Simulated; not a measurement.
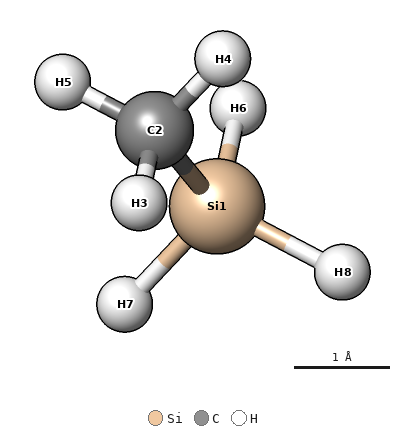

**Figure 1.** The starting structure (ball-and-stick view, seen at an oblique angle; atoms are numbered from 1 in the order of the input).

Molecular dynamics, with input and output: CH6Si (part 1 of 3)

- system: CH6Si
- method: RKS LDA/cc-pVDZ

It belongs to a series of runs on one base structure; here: dynamics from the start. Figures and captions count atoms from 1; the log counts them from 0 in places.

### Input file
```yaml
crystal:
  periodic: [false, false, false]
  atoms:
    - { symbol: Si, position_ang: [0.000358, -1.3e-05, 0.007978] }
    - { symbol: C, position_ang: [5.9e-05, 6.0e-06, 1.885333] }
    - { symbol: H, position_ang: [-1.033409, -0.108081, 2.277486] }
    - { symbol: H, position_ang: [0.610323, -0.840913, 2.277693] }
    - { symbol: H, position_ang: [0.423113, 0.949014, 2.277668] }
    - { symbol: H, position_ang: [1.405329, 0.15006, -0.530953] }
    - { symbol: H, position_ang: [-0.832123, 1.141584, -0.531127] }
    - { symbol: H, position_ang: [-0.57225, -1.291657, -0.531177] }
basis:
  gaussian: { orbitals: cc-pVDZ }
hamiltonian:
  xc: lda
md:
  timestep: 0.5
  n_steps: 250
  ensemble: nvt_langevin
  temperature: 500.0
  initial_velocities: maxwell_boltzmann
  seed: 617066
  friction: 0.02
```

Run on 1 thread of Arm Neoverse V2, 24 GiB of memory available, shared host.

Command:
```bash
dft run input.yaml --threads 1 --pin off --max-ram 2048MiB --backend cpu --events-out ev --progress --plain --runs-dir out
```

### Output
```
Engine: dft, aarch64-unknown-linux-gnu
Functional definition: SPW92
  exchange = slater_x
  correlation = pw_c
766 factors; their error is unknown
mean field evaluation 1: about -8962.0808 eV, gradient 5.2e1 eV
mean field evaluation 2: about -8951.8490 eV, gradient 7.4e1 eV
mean field evaluation 4: about -8968.8652 eV, gradient 1.5e0 eV
mean field evaluation 8: about -8968.8742 eV, gradient 4.0e-2 eV
mean field evaluation 16: about -8968.8597 eV, gradient 2.1e-5 eV
mean field -8968.85965361 eV, -329.5995129587 hartree, gradient 2.1e-5 eV, S^2 0.000000; 0 other end points of the search recorded, 0 dependent functions left out
the calculation of the forces begins
reference -8968.85968503 eV, -329.5995141135 hartree; 13, 13 occupied and 49, 49 virtual orbitals, 766 factors
md step     0: t =     0.00 fs  T =   437.5 K  F+E_penalty+E_count = -8968.85965361 eV  E_kin = 0.452410 eV  (23 SCF iters)
these checks for a lower state are left out or cut short: starts, cluster_reference, orbital_swaps, neighbouring_geometries, increment
766 factors; their error is unknown
mean field -8968.84808520 eV, -329.5990878274 hartree, gradient 1.1e-5 eV, S^2 0.000000; 0 other end points of the search recorded, 0 dependent functions left out
the calculation of the forces begins
reference -8968.84811667 eV, -329.5990889839 hartree; 13, 13 occupied and 49, 49 virtual orbitals, 766 factors
md step     1: t =     0.50 fs  T =   412.7 K  F+E_penalty+E_count = -8968.84808520 eV  E_kin = 0.426759 eV  (25 SCF iters)
[... from here on the SCF iterations and repeated set-up lines of each step are left out, up to the last step ...]
md step     2: t =     1.00 fs  T =   370.7 K  F+E_penalty+E_count = -8968.81601625 eV  E_kin = 0.383308 eV  (25 SCF iters)
md step     3: t =     1.50 fs  T =   318.9 K  F+E_penalty+E_count = -8968.77067879 eV  E_kin = 0.329740 eV  (25 SCF iters)
md step     4: t =     2.00 fs  T =   274.8 K  F+E_penalty+E_count = -8968.72317009 eV  E_kin = 0.284160 eV  (25 SCF iters)
md step     5: t =     2.50 fs  T =   228.1 K  F+E_penalty+E_count = -8968.68148404 eV  E_kin = 0.235889 eV  (25 SCF iters)
md step     6: t =     3.00 fs  T =   217.8 K  F+E_penalty+E_count = -8968.65029236 eV  E_kin = 0.225219 eV  (25 SCF iters)
md step     7: t =     3.50 fs  T =   192.7 K  F+E_penalty+E_count = -8968.62946797 eV  E_kin = 0.199281 eV  (25 SCF iters)
md step     8: t =     4.00 fs  T =   177.0 K  F+E_penalty+E_count = -8968.61884142 eV  E_kin = 0.183050 eV  (25 SCF iters)
md step     9: t =     4.50 fs  T =   152.3 K  F+E_penalty+E_count = -8968.61728935 eV  E_kin = 0.157538 eV  (25 SCF iters)
md step    10: t =     5.00 fs  T =   145.4 K  F+E_penalty+E_count = -8968.62086601 eV  E_kin = 0.150389 eV  (25 SCF iters)
md step    11: t =     5.50 fs  T =   156.9 K  F+E_penalty+E_count = -8968.62786828 eV  E_kin = 0.162289 eV  (25 SCF iters)
md step    12: t =     6.00 fs  T =   173.4 K  F+E_penalty+E_count = -8968.63678495 eV  E_kin = 0.179321 eV  (25 SCF iters)
md step    13: t =     6.50 fs  T =   197.2 K  F+E_penalty+E_count = -8968.64187426 eV  E_kin = 0.203935 eV  (25 SCF iters)
md step    14: t =     7.00 fs  T =   222.2 K  F+E_penalty+E_count = -8968.64305319 eV  E_kin = 0.229801 eV  (25 SCF iters)
md step    15: t =     7.50 fs  T =   245.1 K  F+E_penalty+E_count = -8968.64451028 eV  E_kin = 0.253494 eV  (25 SCF iters)
md step    16: t =     8.00 fs  T =   229.8 K  F+E_penalty+E_count = -8968.64697686 eV  E_kin = 0.237597 eV  (25 SCF iters)
md step    17: t =     8.50 fs  T =   231.8 K  F+E_penalty+E_count = -8968.64796091 eV  E_kin = 0.239670 eV  (25 SCF iters)
md step    18: t =     9.00 fs  T =   272.3 K  F+E_penalty+E_count = -8968.64376608 eV  E_kin = 0.281546 eV  (24 SCF iters)
md step    19: t =     9.50 fs  T =   245.7 K  F+E_penalty+E_count = -8968.63347864 eV  E_kin = 0.254057 eV  (25 SCF iters)
md step    20: t =    10.00 fs  T =   196.0 K  F+E_penalty+E_count = -8968.62226803 eV  E_kin = 0.202675 eV  (25 SCF iters)
md step    21: t =    10.50 fs  T =   186.3 K  F+E_penalty+E_count = -8968.61250310 eV  E_kin = 0.192601 eV  (25 SCF iters)
md step    22: t =    11.00 fs  T =   182.3 K  F+E_penalty+E_count = -8968.60618910 eV  E_kin = 0.188545 eV  (25 SCF iters)
md step    23: t =    11.50 fs  T =   229.0 K  F+E_penalty+E_count = -8968.60836068 eV  E_kin = 0.236767 eV  (25 SCF iters)
md step    24: t =    12.00 fs  T =   262.0 K  F+E_penalty+E_count = -8968.61960019 eV  E_kin = 0.270914 eV  (25 SCF iters)
md step    25: t =    12.50 fs  T =   284.2 K  F+E_penalty+E_count = -8968.64150274 eV  E_kin = 0.293910 eV  (25 SCF iters)
md step    26: t =    13.00 fs  T =   287.9 K  F+E_penalty+E_count = -8968.66956324 eV  E_kin = 0.297712 eV  (25 SCF iters)
md step    27: t =    13.50 fs  T =   361.6 K  F+E_penalty+E_count = -8968.69917325 eV  E_kin = 0.373897 eV  (25 SCF iters)
md step    28: t =    14.00 fs  T =   365.8 K  F+E_penalty+E_count = -8968.72018074 eV  E_kin = 0.378234 eV  (25 SCF iters)
md step    29: t =    14.50 fs  T =   383.6 K  F+E_penalty+E_count = -8968.72605725 eV  E_kin = 0.396644 eV  (25 SCF iters)
md step    30: t =    15.00 fs  T =   366.1 K  F+E_penalty+E_count = -8968.71779644 eV  E_kin = 0.378567 eV  (25 SCF iters)
md step    31: t =    15.50 fs  T =   336.6 K  F+E_penalty+E_count = -8968.69743970 eV  E_kin = 0.348032 eV  (25 SCF iters)
md step    32: t =    16.00 fs  T =   356.9 K  F+E_penalty+E_count = -8968.66481994 eV  E_kin = 0.369063 eV  (25 SCF iters)
md step    33: t =    16.50 fs  T =   333.1 K  F+E_penalty+E_count = -8968.62409709 eV  E_kin = 0.344406 eV  (25 SCF iters)
md step    34: t =    17.00 fs  T =   300.8 K  F+E_penalty+E_count = -8968.58307923 eV  E_kin = 0.311009 eV  (25 SCF iters)
md step    35: t =    17.50 fs  T =   263.6 K  F+E_penalty+E_count = -8968.54627743 eV  E_kin = 0.272582 eV  (25 SCF iters)
md step    36: t =    18.00 fs  T =   237.4 K  F+E_penalty+E_count = -8968.51820581 eV  E_kin = 0.245537 eV  (25 SCF iters)
md step    37: t =    18.50 fs  T =   224.1 K  F+E_penalty+E_count = -8968.50041345 eV  E_kin = 0.231716 eV  (25 SCF iters)
md step    38: t =    19.00 fs  T =   239.3 K  F+E_penalty+E_count = -8968.49473923 eV  E_kin = 0.247463 eV  (24 SCF iters)
md step    39: t =    19.50 fs  T =   271.9 K  F+E_penalty+E_count = -8968.49940732 eV  E_kin = 0.281202 eV  (25 SCF iters)
md step    40: t =    20.00 fs  T =   277.4 K  F+E_penalty+E_count = -8968.51408453 eV  E_kin = 0.286870 eV  (25 SCF iters)
md step    41: t =    20.50 fs  T =   303.9 K  F+E_penalty+E_count = -8968.53484094 eV  E_kin = 0.314240 eV  (25 SCF iters)
md step    42: t =    21.00 fs  T =   310.6 K  F+E_penalty+E_count = -8968.55704201 eV  E_kin = 0.321196 eV  (25 SCF iters)
md step    43: t =    21.50 fs  T =   348.3 K  F+E_penalty+E_count = -8968.58144814 eV  E_kin = 0.360193 eV  (25 SCF iters)
md step    44: t =    22.00 fs  T =   324.5 K  F+E_penalty+E_count = -8968.60747924 eV  E_kin = 0.335609 eV  (25 SCF iters)
md step    45: t =    22.50 fs  T =   357.6 K  F+E_penalty+E_count = -8968.63022203 eV  E_kin = 0.369798 eV  (25 SCF iters)
md step    46: t =    23.00 fs  T =   391.4 K  F+E_penalty+E_count = -8968.64960757 eV  E_kin = 0.404764 eV  (25 SCF iters)
md step    47: t =    23.50 fs  T =   386.4 K  F+E_penalty+E_count = -8968.66221332 eV  E_kin = 0.399539 eV  (25 SCF iters)
md step    48: t =    24.00 fs  T =   398.1 K  F+E_penalty+E_count = -8968.66223011 eV  E_kin = 0.411708 eV  (25 SCF iters)
md step    49: t =    24.50 fs  T =   371.8 K  F+E_penalty+E_count = -8968.64972842 eV  E_kin = 0.384477 eV  (25 SCF iters)
md step    50: t =    25.00 fs  T =   341.4 K  F+E_penalty+E_count = -8968.62540520 eV  E_kin = 0.353022 eV  (25 SCF iters)
md step    51: t =    25.50 fs  T =   311.9 K  F+E_penalty+E_count = -8968.59327669 eV  E_kin = 0.322515 eV  (25 SCF iters)
md step    52: t =    26.00 fs  T =   286.0 K  F+E_penalty+E_count = -8968.56007325 eV  E_kin = 0.295778 eV  (25 SCF iters)
md step    53: t =    26.50 fs  T =   278.8 K  F+E_penalty+E_count = -8968.53145671 eV  E_kin = 0.288312 eV  (25 SCF iters)
md step    54: t =    27.00 fs  T =   269.6 K  F+E_penalty+E_count = -8968.51248745 eV  E_kin = 0.278780 eV  (25 SCF iters)
md step    55: t =    27.50 fs  T =   277.8 K  F+E_penalty+E_count = -8968.50389850 eV  E_kin = 0.287252 eV  (25 SCF iters)
md step    56: t =    28.00 fs  T =   295.7 K  F+E_penalty+E_count = -8968.51030388 eV  E_kin = 0.305819 eV  (25 SCF iters)
md step    57: t =    28.50 fs  T =   263.7 K  F+E_penalty+E_count = -8968.52739318 eV  E_kin = 0.272691 eV  (25 SCF iters)
md step    58: t =    29.00 fs  T =   286.6 K  F+E_penalty+E_count = -8968.54625850 eV  E_kin = 0.296342 eV  (24 SCF iters)
md step    59: t =    29.50 fs  T =   337.7 K  F+E_penalty+E_count = -8968.56651957 eV  E_kin = 0.349189 eV  (25 SCF iters)
md step    60: t =    30.00 fs  T =   352.4 K  F+E_penalty+E_count = -8968.58178518 eV  E_kin = 0.364440 eV  (25 SCF iters)
md step    61: t =    30.50 fs  T =   400.6 K  F+E_penalty+E_count = -8968.58947841 eV  E_kin = 0.414240 eV  (25 SCF iters)
md step    62: t =    31.00 fs  T =   392.9 K  F+E_penalty+E_count = -8968.58965931 eV  E_kin = 0.406311 eV  (26 SCF iters)
md step    63: t =    31.50 fs  T =   389.4 K  F+E_penalty+E_count = -8968.58372992 eV  E_kin = 0.402632 eV  (25 SCF iters)
md step    64: t =    32.00 fs  T =   392.6 K  F+E_penalty+E_count = -8968.57241707 eV  E_kin = 0.405937 eV  (25 SCF iters)
md step    65: t =    32.50 fs  T =   375.4 K  F+E_penalty+E_count = -8968.55747042 eV  E_kin = 0.388190 eV  (25 SCF iters)
md step    66: t =    33.00 fs  T =   399.8 K  F+E_penalty+E_count = -8968.54685049 eV  E_kin = 0.413431 eV  (25 SCF iters)
md step    67: t =    33.50 fs  T =   384.5 K  F+E_penalty+E_count = -8968.54386217 eV  E_kin = 0.397642 eV  (25 SCF iters)
md step    68: t =    34.00 fs  T =   414.6 K  F+E_penalty+E_count = -8968.54559370 eV  E_kin = 0.428724 eV  (25 SCF iters)
md step    69: t =    34.50 fs  T =   392.6 K  F+E_penalty+E_count = -8968.54614021 eV  E_kin = 0.405997 eV  (25 SCF iters)
md step    70: t =    35.00 fs  T =   384.2 K  F+E_penalty+E_count = -8968.54541353 eV  E_kin = 0.397334 eV  (25 SCF iters)
md step    71: t =    35.50 fs  T =   404.6 K  F+E_penalty+E_count = -8968.54611408 eV  E_kin = 0.418397 eV  (25 SCF iters)
md step    72: t =    36.00 fs  T =   437.3 K  F+E_penalty+E_count = -8968.55076976 eV  E_kin = 0.452235 eV  (25 SCF iters)
md step    73: t =    36.50 fs  T =   463.5 K  F+E_penalty+E_count = -8968.56257936 eV  E_kin = 0.479302 eV  (25 SCF iters)
md step    74: t =    37.00 fs  T =   513.0 K  F+E_penalty+E_count = -8968.58330503 eV  E_kin = 0.530529 eV  (25 SCF iters)
md step    75: t =    37.50 fs  T =   566.5 K  F+E_penalty+E_count = -8968.60766318 eV  E_kin = 0.585765 eV  (25 SCF iters)
md step    76: t =    38.00 fs  T =   583.3 K  F+E_penalty+E_count = -8968.63294791 eV  E_kin = 0.603146 eV  (25 SCF iters)
md step    77: t =    38.50 fs  T =   668.3 K  F+E_penalty+E_count = -8968.65520652 eV  E_kin = 0.691059 eV  (25 SCF iters)
md step    78: t =    39.00 fs  T =   627.0 K  F+E_penalty+E_count = -8968.66298351 eV  E_kin = 0.648367 eV  (23 SCF iters)
md step    79: t =    39.50 fs  T =   640.6 K  F+E_penalty+E_count = -8968.65151267 eV  E_kin = 0.662423 eV  (25 SCF iters)
md step    80: t =    40.00 fs  T =   580.6 K  F+E_penalty+E_count = -8968.61971216 eV  E_kin = 0.600436 eV  (25 SCF iters)
md step    81: t =    40.50 fs  T =   555.9 K  F+E_penalty+E_count = -8968.57933157 eV  E_kin = 0.574835 eV  (25 SCF iters)
md step    82: t =    41.00 fs  T =   535.8 K  F+E_penalty+E_count = -8968.53687865 eV  E_kin = 0.554101 eV  (25 SCF iters)
md step    83: t =    41.50 fs  T =   514.1 K  F+E_penalty+E_count = -8968.49521740 eV  E_kin = 0.531667 eV  (25 SCF iters)
md step    84: t =    42.00 fs  T =   480.4 K  F+E_penalty+E_count = -8968.46125067 eV  E_kin = 0.496809 eV  (25 SCF iters)
md step    85: t =    42.50 fs  T =   435.1 K  F+E_penalty+E_count = -8968.43484085 eV  E_kin = 0.449892 eV  (25 SCF iters)
md step    86: t =    43.00 fs  T =   382.6 K  F+E_penalty+E_count = -8968.41388538 eV  E_kin = 0.395679 eV  (25 SCF iters)
md step    87: t =    43.50 fs  T =   351.7 K  F+E_penalty+E_count = -8968.39977794 eV  E_kin = 0.363737 eV  (25 SCF iters)
md step    88: t =    44.00 fs  T =   339.3 K  F+E_penalty+E_count = -8968.39479595 eV  E_kin = 0.350833 eV  (26 SCF iters)
md step    89: t =    44.50 fs  T =   355.5 K  F+E_penalty+E_count = -8968.40050047 eV  E_kin = 0.367566 eV  (25 SCF iters)
md step    90: t =    45.00 fs  T =   350.9 K  F+E_penalty+E_count = -8968.41060648 eV  E_kin = 0.362810 eV  (25 SCF iters)
md step    91: t =    45.50 fs  T =   380.1 K  F+E_penalty+E_count = -8968.42244253 eV  E_kin = 0.393032 eV  (25 SCF iters)
md step    92: t =    46.00 fs  T =   410.6 K  F+E_penalty+E_count = -8968.44040311 eV  E_kin = 0.424579 eV  (26 SCF iters)
md step    93: t =    46.50 fs  T =   405.5 K  F+E_penalty+E_count = -8968.46055939 eV  E_kin = 0.419275 eV  (25 SCF iters)
md step    94: t =    47.00 fs  T =   413.7 K  F+E_penalty+E_count = -8968.47783218 eV  E_kin = 0.427835 eV  (25 SCF iters)
md step    95: t =    47.50 fs  T =   447.0 K  F+E_penalty+E_count = -8968.49571238 eV  E_kin = 0.462225 eV  (25 SCF iters)
md step    96: t =    48.00 fs  T =   490.8 K  F+E_penalty+E_count = -8968.51841579 eV  E_kin = 0.507519 eV  (25 SCF iters)
md step    97: t =    48.50 fs  T =   564.2 K  F+E_penalty+E_count = -8968.54859396 eV  E_kin = 0.583419 eV  (24 SCF iters)
md step    98: t =    49.00 fs  T =   603.7 K  F+E_penalty+E_count = -8968.57840522 eV  E_kin = 0.624297 eV  (25 SCF iters)
md step    99: t =    49.50 fs  T =   611.6 K  F+E_penalty+E_count = -8968.60120812 eV  E_kin = 0.632440 eV  (25 SCF iters)
md step   100: t =    50.00 fs  T =   611.8 K  F+E_penalty+E_count = -8968.61500764 eV  E_kin = 0.632600 eV  (25 SCF iters)
md step   101: t =    50.50 fs  T =   626.3 K  F+E_penalty+E_count = -8968.61245270 eV  E_kin = 0.647636 eV  (25 SCF iters)
md step   102: t =    51.00 fs  T =   624.5 K  F+E_penalty+E_count = -8968.59351494 eV  E_kin = 0.645828 eV  (25 SCF iters)
md step   103: t =    51.50 fs  T =   570.3 K  F+E_penalty+E_count = -8968.56743819 eV  E_kin = 0.589723 eV  (25 SCF iters)
md step   104: t =    52.00 fs  T =   528.7 K  F+E_penalty+E_count = -8968.54847143 eV  E_kin = 0.546695 eV  (25 SCF iters)
md step   105: t =    52.50 fs  T =   557.7 K  F+E_penalty+E_count = -8968.54596197 eV  E_kin = 0.576737 eV  (25 SCF iters)
md step   106: t =    53.00 fs  T =   562.3 K  F+E_penalty+E_count = -8968.54845968 eV  E_kin = 0.581417 eV  (25 SCF iters)
md step   107: t =    53.50 fs  T =   566.8 K  F+E_penalty+E_count = -8968.54894957 eV  E_kin = 0.586066 eV  (25 SCF iters)
md step   108: t =    54.00 fs  T =   584.8 K  F+E_penalty+E_count = -8968.54484216 eV  E_kin = 0.604753 eV  (25 SCF iters)
md step   109: t =    54.50 fs  T =   578.0 K  F+E_penalty+E_count = -8968.53245370 eV  E_kin = 0.597701 eV  (25 SCF iters)
md step   110: t =    55.00 fs  T =   546.9 K  F+E_penalty+E_count = -8968.51019692 eV  E_kin = 0.565505 eV  (25 SCF iters)
md step   111: t =    55.50 fs  T =   466.9 K  F+E_penalty+E_count = -8968.48373213 eV  E_kin = 0.482863 eV  (25 SCF iters)
md step   112: t =    56.00 fs  T =   456.8 K  F+E_penalty+E_count = -8968.45765023 eV  E_kin = 0.472337 eV  (25 SCF iters)
```

The LDA/cc-pVDZ dynamics run behind this (8 atoms in its input) took 3.1 min of wall time on one thread of Arm Neoverse V2. The machine was shared, and the program was a development build.
